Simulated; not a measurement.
## Saddle-point search of CH6Ge (part 2 of 2)

The same run, continued: CH6Ge; RKS PBE0-D4/def2-SVP. The run did not end well. The settings of this run were made unusual or wrong on purpose.

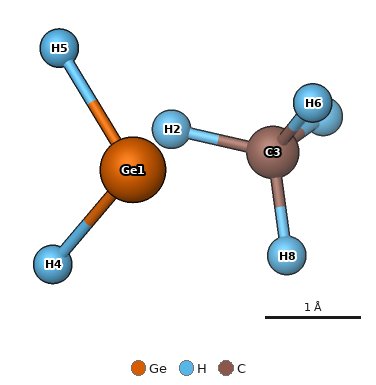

Figure 1. The geometry at step 17 of the log (ball-and-stick view, seen at a tilt; atoms are numbered from 1 in the order of the input).

Trajectory as extended XYZ, continued:
```
8
Properties=species:S:1:pos:R:3:forces:R:3 step=4 energy=-57634.69585
Ge   -1.3045    0.6437    0.5717   -1.0635   0.1145   0.5197
H    -0.1500   -0.4513   -0.3263    1.0135   0.2281  -0.0649
C     0.8707    0.0575   -0.1487    0.7666  -0.3507  -0.2282
H    -1.3637   -0.8777    1.1329   -0.2089   0.3424  -0.0644
H    -1.7614    0.1735   -0.8822   -0.3194  -0.0426   0.0274
H     1.0582    0.7455    0.6980   -0.1653  -0.2739  -0.2834
H     1.1685    0.5492   -1.0902   -0.0622  -0.1178   0.2077
H     1.4822   -0.8404    0.0450    0.0392   0.1000  -0.1139
8
Properties=species:S:1:pos:R:3:forces:R:3 step=6 energy=-57634.81748
Ge   -1.3114    0.6036    0.6567   -0.9585   0.1439   0.4852
H    -0.1149   -0.3951   -0.4400    0.5904   0.0466  -0.0888
C     0.8960    0.0378   -0.1750    0.5837  -0.1526  -0.2040
H    -1.3669   -0.9419    1.1054   -0.1225   0.2063  -0.0337
H    -1.8322    0.2483   -0.8089   -0.1972  -0.0412   0.0170
H     0.9666    0.8116    0.6074    0.0072  -0.1406  -0.1488
H     1.2848    0.4637   -1.1100    0.0319  -0.0458   0.0518
H     1.4780   -0.8280    0.1643    0.0650  -0.0166  -0.0788
8
Properties=species:S:1:pos:R:3:forces:R:3 step=7 energy=-57634.86239
Ge   -1.3192    0.5848    0.6960   -0.8665   0.1320   0.4330
H    -0.0976   -0.3727   -0.4872    0.4957   0.0115  -0.0648
C     0.9089    0.0345   -0.1862    0.3981  -0.3309  -0.2314
H    -1.3686   -0.9712    1.0913   -0.0976   0.1542  -0.0270
H    -1.8604    0.2808   -0.7744   -0.1600  -0.0358   0.0173
H     0.9313    0.8385    0.5594    0.0898   0.0405   0.0089
H     1.3379    0.4258   -1.1154    0.1028  -0.0077  -0.0292
H     1.4676   -0.8206    0.2165    0.0378   0.0362  -0.1067
8
Properties=species:S:1:pos:R:3:forces:R:3 step=8 energy=-57634.89667
Ge   -1.3281    0.5663    0.7343   -0.7913   0.1263   0.3948
H    -0.0831   -0.3574   -0.5284    0.3718  -0.0503  -0.0874
C     0.9149    0.0286   -0.1980    0.4319  -0.0366  -0.1957
H    -1.3693   -1.0001    1.0761   -0.0837   0.1192  -0.0245
H    -1.8840    0.3127   -0.7410   -0.1346  -0.0310   0.0223
H     0.9020    0.8695    0.5150    0.1214  -0.0715  -0.0845
H     1.3943    0.3886   -1.1190    0.0369  -0.0422   0.0479
H     1.4532   -0.8082    0.2610    0.0476  -0.0139  -0.0728
8
Properties=species:S:1:pos:R:3:forces:R:3 step=9 energy=-57634.92487
Ge   -1.3371    0.5483    0.7713   -0.7013   0.1063   0.3418
H    -0.0671   -0.3479   -0.5673    0.3298  -0.0474  -0.0553
C     0.9221    0.0288   -0.2085    0.3268  -0.1722  -0.1806
H    -1.3688   -1.0274    1.0591   -0.0793   0.0928  -0.0224
H    -1.9044    0.3447   -0.7079   -0.1214  -0.0279   0.0247
H     0.8762    0.8956    0.4677    0.1526   0.0224  -0.0128
H     1.4435    0.3522   -1.1183    0.0631  -0.0121   0.0011
H     1.4355   -0.7943    0.3039    0.0296   0.0381  -0.0965
8
Properties=species:S:1:pos:R:3:forces:R:3 step=10 energy=-57634.94619
Ge   -1.3454    0.5301    0.8070   -0.6022   0.0736   0.2841
H    -0.0510   -0.3431   -0.6030    0.2341  -0.0740  -0.0435
C     0.9264    0.0260   -0.2186    0.3173   0.0433  -0.1709
H    -1.3682   -1.0542    1.0402   -0.0807   0.0866  -0.0224
H    -1.9230    0.3773   -0.6748   -0.1058  -0.0270   0.0339
H     0.8540    0.9231    0.4216    0.1611  -0.0615  -0.0692
H     1.4910    0.3169   -1.1162    0.0204  -0.0295   0.0576
H     1.4161   -0.7761    0.3438    0.0558  -0.0114  -0.0697
8
Properties=species:S:1:pos:R:3:forces:R:3 step=11 energy=-57634.96113
Ge   -1.3520    0.5116    0.8416   -0.5145   0.0410   0.2254
H    -0.0354   -0.3431   -0.6360    0.2205  -0.0521  -0.0100
C     0.9305    0.0282   -0.2285    0.2403  -0.0957  -0.1236
H    -1.3678   -1.0796    1.0198   -0.0856   0.0848  -0.0211
H    -1.9386    0.4098   -0.6414   -0.0990  -0.0268   0.0430
H     0.8333    0.9476    0.3728    0.1653   0.0030  -0.0233
H     1.5347    0.2824   -1.1095    0.0369  -0.0022   0.0127
H     1.3953   -0.7568    0.3811    0.0362   0.0481  -0.1030
8
Properties=species:S:1:pos:R:3:forces:R:3 step=13 energy=-57634.97761
Ge   -1.3596    0.4719    0.9065   -0.3867   0.0052   0.1562
H    -0.0030   -0.3509   -0.6955    0.1498  -0.0514   0.0149
C     0.9353    0.0308   -0.2465    0.2000  -0.0630  -0.0765
H    -1.3705   -1.1277    0.9747   -0.0996   0.0825  -0.0166
H    -1.9651    0.4746   -0.5723   -0.0889  -0.0325   0.0479
H     0.7982    0.9948    0.2739    0.1602  -0.0082  -0.0259
H     1.6140    0.2161   -1.0904    0.0199   0.0117   0.0132
H     1.3507   -0.7095    0.4496    0.0453   0.0558  -0.1133
8
Properties=species:S:1:pos:R:3:forces:R:3 step=14 energy=-57634.98193
Ge   -1.3611    0.4504    0.9372   -0.3367  -0.0042   0.1359
H     0.0142   -0.3571   -0.7227    0.1036  -0.0678   0.0176
C     0.9373    0.0311   -0.2541    0.1953   0.1078  -0.1463
H    -1.3749   -1.1505    0.9509   -0.1062   0.0803  -0.0141
H    -1.9767    0.5062   -0.5363   -0.0841  -0.0370   0.0457
H     0.7835    1.0172    0.2228    0.1614  -0.0653  -0.0464
H     1.6508    0.1841   -1.0779   -0.0169   0.0058   0.0536
H     1.3270   -0.6814    0.4802    0.0837  -0.0195  -0.0460
8
Properties=species:S:1:pos:R:3:forces:R:3 step=15 energy=-57634.98493
Ge   -1.3612    0.4281    0.9673   -0.2969  -0.0167   0.1115
H     0.0310   -0.3655   -0.7485    0.1008  -0.0451   0.0277
C     0.9391    0.0361   -0.2637    0.1777  -0.0468  -0.0410
H    -1.3812   -1.1724    0.9266   -0.1114   0.0803  -0.0105
H    -1.9864    0.5368   -0.4995   -0.0816  -0.0401   0.0481
H     0.7705    1.0375    0.1698    0.1487  -0.0130  -0.0247
H     1.6854    0.1532   -1.0620    0.0101   0.0223   0.0090
H     1.3028   -0.6539    0.5100    0.0526   0.0591  -0.1201
8
Properties=species:S:1:pos:R:3:forces:R:3 step=16 energy=-57634.98696
Ge   -1.3605    0.4044    0.9962   -0.2612  -0.0232   0.0966
H     0.0486   -0.3732   -0.7730    0.0770  -0.0538   0.0338
C     0.9412    0.0380   -0.2709    0.1637   0.1084  -0.1449
H    -1.3903   -1.1936    0.9022   -0.1148   0.0782  -0.0075
H    -1.9955    0.5662   -0.4616   -0.0763  -0.0442   0.0461
H     0.7599    1.0577    0.1162    0.1517  -0.0657  -0.0356
H     1.7191    0.1228   -1.0451   -0.0270   0.0173   0.0456
H     1.2775   -0.6222    0.5360    0.0869  -0.0169  -0.0342
8
Properties=species:S:1:pos:R:3:forces:R:3 step=17 energy=-57634.98868
Ge   -1.3586    0.3798    1.0243   -0.2339  -0.0318   0.0792
H     0.0660   -0.3821   -0.7961    0.0644  -0.0353   0.0315
C     0.9429    0.0443   -0.2809    0.1631  -0.0368  -0.0168
H    -1.4012   -1.2141    0.8779   -0.1159   0.0776  -0.0035
H    -2.0027    0.5940   -0.4231   -0.0711  -0.0474   0.0481
H     0.7520    1.0758    0.0613    0.1342  -0.0128  -0.0214
H     1.7504    0.0935   -1.0253    0.0037   0.0263   0.0055
H     1.2513   -0.5911    0.5620    0.0555   0.0602  -0.1226
8
Properties=species:S:1:pos:R:3:forces:R:3 step=18 energy=-57634.99018
Ge   -1.3564    0.3539    1.0514   -0.2098  -0.0355   0.0683
H     0.0832   -0.3893   -0.8183    0.0576  -0.0383   0.0409
C     0.9451    0.0478   -0.2883    0.1412   0.1013  -0.1420
H    -1.4145   -1.2339    0.8540   -0.1147   0.0749  -0.0002
H    -2.0087    0.6199   -0.3839   -0.0638  -0.0508   0.0468
H     0.7463    1.0936    0.0060    0.1391  -0.0638  -0.0251
H     1.7811    0.0644   -1.0043   -0.0315   0.0223   0.0365
H     1.2240   -0.5563    0.5834    0.0818  -0.0101  -0.0251
8
Properties=species:S:1:pos:R:3:forces:R:3 step=20 energy=-57634.99377
Ge   -1.3507    0.2997    1.1036   -0.1784  -0.0409   0.0515
H     0.1166   -0.4029   -0.8599    0.0432  -0.0235   0.0390
C     0.9488    0.0600   -0.3071    0.1241   0.0897  -0.1375
H    -1.4450   -1.2711    0.8086   -0.1048   0.0698   0.0070
H    -2.0143    0.6656   -0.3053   -0.0457  -0.0561   0.0470
H     0.7432    1.1247   -0.1051    0.1240  -0.0606  -0.0160
H     1.8363    0.0089   -0.9563   -0.0319   0.0222   0.0294
H     1.1652   -0.4849    0.6216    0.0695  -0.0005  -0.0205
8
Properties=species:S:1:pos:R:3:forces:R:3 step=21 energy=-57634.99622
Ge   -1.3478    0.2717    1.1288   -0.1684  -0.0420   0.0488
H     0.1328   -0.4091   -0.8795    0.0199  -0.0130   0.0170
C     0.9500    0.0681   -0.3189    0.1396  -0.0353   0.0016
H    -1.4613   -1.2883    0.7873   -0.0966   0.0666   0.0102
H    -2.0134    0.6853   -0.2664   -0.0348  -0.0581   0.0468
H     0.7460    1.1377   -0.1597    0.0987   0.0013  -0.0138
H     1.8605   -0.0172   -0.9298   -0.0046   0.0203   0.0077
H     1.1333   -0.4482    0.6382    0.0461   0.0602  -0.1181
8
Properties=species:S:1:pos:R:3:forces:R:3 step=22 energy=-57634.99925
Ge   -1.3455    0.2434    1.1538   -0.1609  -0.0410   0.0461
H     0.1476   -0.4127   -0.8997    0.0333  -0.0113   0.0292
C     0.9517    0.0735   -0.3278    0.1103   0.0769  -0.1309
H    -1.4780   -1.3045    0.7678   -0.0868   0.0625   0.0129
H    -2.0097    0.7024   -0.2282   -0.0233  -0.0588   0.0471
H     0.7499    1.1504   -0.2138    0.1076  -0.0573  -0.0108
H     1.8838   -0.0428   -0.9017   -0.0310   0.0188   0.0279
H     1.1003   -0.4097    0.6496    0.0509   0.0102  -0.0214
8
Properties=species:S:1:pos:R:3:forces:R:3 step=23 energy=-57635.00333
Ge   -1.3436    0.2150    1.1784   -0.1531  -0.0400   0.0486
H     0.1626   -0.4172   -0.9190    0.0112  -0.0030   0.0020
C     0.9523    0.0819   -0.3406    0.1239  -0.0428   0.0006
H    -1.4939   -1.3195    0.7495   -0.0760   0.0572   0.0143
H    -2.0032    0.7177   -0.1907   -0.0113  -0.0587   0.0464
H     0.7572    1.1606   -0.2662    0.0796   0.0140  -0.0148
H     1.9037   -0.0665   -0.8720   -0.0073   0.0141   0.0148
H     1.0649   -0.3719    0.6606    0.0330   0.0594  -0.1118
8
Properties=species:S:1:pos:R:3:forces:R:3 step=24 energy=-57635.00839
Ge   -1.3422    0.1868    1.2031   -0.1467  -0.0387   0.0456
H     0.1760   -0.4192   -0.9396    0.0265  -0.0034   0.0139
C     0.9532    0.0873   -0.3505    0.0980   0.0661  -0.1194
H    -1.5092   -1.3336    0.7331   -0.0650   0.0523   0.0160
H    -1.9935    0.7305   -0.1546    0.0001  -0.0574   0.0490
H     0.7647    1.1708   -0.3175    0.0912  -0.0542  -0.0106
H     1.9225   -0.0895   -0.8409   -0.0316   0.0139   0.0329
H     1.0286   -0.3332    0.6668    0.0275   0.0214  -0.0274
8
Properties=species:S:1:pos:R:3:forces:R:3 step=25 energy=-57635.01501
Ge   -1.3424    0.1609    1.2258   -0.1342  -0.0353   0.0486
H     0.1892   -0.4219   -0.9576    0.0108   0.0077  -0.0125
C     0.9539    0.0951   -0.3631    0.0988  -0.0455  -0.0092
H    -1.5246   -1.3454    0.7199   -0.0528   0.0419   0.0152
H    -1.9835    0.7399   -0.1218    0.0084  -0.0517   0.0462
H     0.7766    1.1778   -0.3625    0.0575   0.0262  -0.0205
H     1.9370   -0.1082   -0.8116   -0.0060   0.0031   0.0218
H     0.9939   -0.2981    0.6710    0.0175   0.0536  -0.0896
8
Properties=species:S:1:pos:R:3:forces:R:3 step=27 energy=-57635.02626
Ge   -1.3602    0.1428    1.2446   -0.1007  -0.0219   0.0480
H     0.2036   -0.4117   -0.9712    0.0017   0.0149  -0.0169
C     0.9680    0.1021   -0.3740    0.0787   0.0110  -0.0447
H    -1.5685   -1.3543    0.7284   -0.0213   0.0026   0.0113
H    -1.9932    0.7271   -0.1014    0.0035  -0.0144   0.0228
H     0.8078    1.1876   -0.3879    0.0271   0.0092  -0.0237
H     1.9550   -0.1197   -0.8033    0.0050  -0.0203   0.0087
H     0.9876   -0.2739    0.6648    0.0059   0.0188  -0.0056
8
Properties=species:S:1:pos:R:3:forces:R:3 step=28 energy=-57635.03443
Ge   -1.4449    0.1115    1.2675   -0.0122   0.0052   0.0453
H     0.2265   -0.3376   -0.9890    0.1213  -0.0642   0.0829
C     1.0328    0.1206   -0.3925   -0.0896   0.1046  -0.1236
H    -1.6854   -1.3975    0.7967    0.0067   0.0411  -0.0468
H    -2.0689    0.6919   -0.0853    0.0136  -0.0583   0.0103
H     0.9046    1.2150   -0.4200    0.1611  -0.1342   0.0559
H     2.0067   -0.1604   -0.8291   -0.1666   0.0540   0.0441
H     1.0285   -0.2436    0.6517   -0.0343   0.0518  -0.0681
8
Properties=species:S:1:pos:R:3:forces:R:3 step=29 energy=-57635.03786
Ge   -1.4508    0.1224    1.2644   -0.0243  -0.0057   0.0050
H     0.2268   -0.3479   -0.9773    0.0174   0.0567   0.0225
C     1.0320    0.1224   -0.3926    0.0108   0.0464  -0.0193
H    -1.6923   -1.3887    0.8021    0.0210   0.0175  -0.0189
H    -2.0802    0.6736   -0.0973    0.0093  -0.0194   0.0157
H     0.9270    1.2171   -0.3948   -0.0060  -0.0760  -0.0291
H     1.9955   -0.1475   -0.8506   -0.0477  -0.0255   0.0458
H     1.0420   -0.2513    0.6462    0.0194   0.0058  -0.0217
8
Properties=species:S:1:pos:R:3:forces:R:3 step=30 energy=-57635.03848
Ge   -1.4518    0.1237    1.2644   -0.0226  -0.0095  -0.0008
H     0.2233   -0.3378   -0.9746   -0.0038  -0.0131   0.0102
C     1.0329    0.1235   -0.3914   -0.0024   0.0044  -0.0004
H    -1.6903   -1.3863    0.7996    0.0230   0.0031  -0.0092
H    -2.0832    0.6680   -0.0986    0.0089  -0.0032   0.0109
H     0.9258    1.2157   -0.3971    0.0391   0.0038   0.0017
H     1.9934   -0.1538   -0.8480   -0.0138  -0.0071  -0.0137
H     1.0500   -0.2529    0.6457   -0.0284   0.0216   0.0013
```

The run was set up as follows.

Input file:
```yaml
crystal:
  periodic: [false, false, false]
  atoms:
    - {symbol: Ge, position_ang: [-1.305300, 0.679300, 0.397200]}
    - {symbol: H, position_ang: [-0.238600, -0.519000, -0.051000]}
    - {symbol: C, position_ang: [1.006800, 0.081300, -0.112400]}
    - {symbol: H, position_ang: [-1.596900, -0.741000, 1.166800]}
    - {symbol: H, position_ang: [-1.858200, -0.022000, -0.967900]}
    - {symbol: H, position_ang: [1.291800, 0.599900, 0.789600]}
    - {symbol: H, position_ang: [1.069700, 0.718200, -0.981300]}
    - {symbol: H, position_ang: [1.630700, -0.796700, -0.241000]}
basis:
  gaussian: {orbitals: def2-SVP}
hamiltonian: {xc: pbe0, dispersion: d4}
saddle:
  max_steps: 30
```

Launch command:
```bash
dft run in.yaml --threads 2 --pin off --events-out ev --progress --plain --max-ram 4352MiB
```

Outcome:

| quantity | value |
| --- | --- |
| outcome | not converged |
| hardware | 2 threads of Arm Neoverse V1, 23 GiB of memory available, shared host |
| wall time | 2.4 min (CPU time 4.5 min) |
| peak memory | 0.37 GiB |

What went wrong:

The input was spoiled on purpose: no mode guess. The run did not converge: “the saddle search did not converge after 30 steps: max|allowed force component| = 3.91e-2 eV/Å (threshold 5.0e-2). At the last step the curvature along the mode is -0.133 eV/Å², negative, and the mode's own stationary point lies further off than convergence allows, so the search moves towards it …” Its last values aren't those of a finished run.
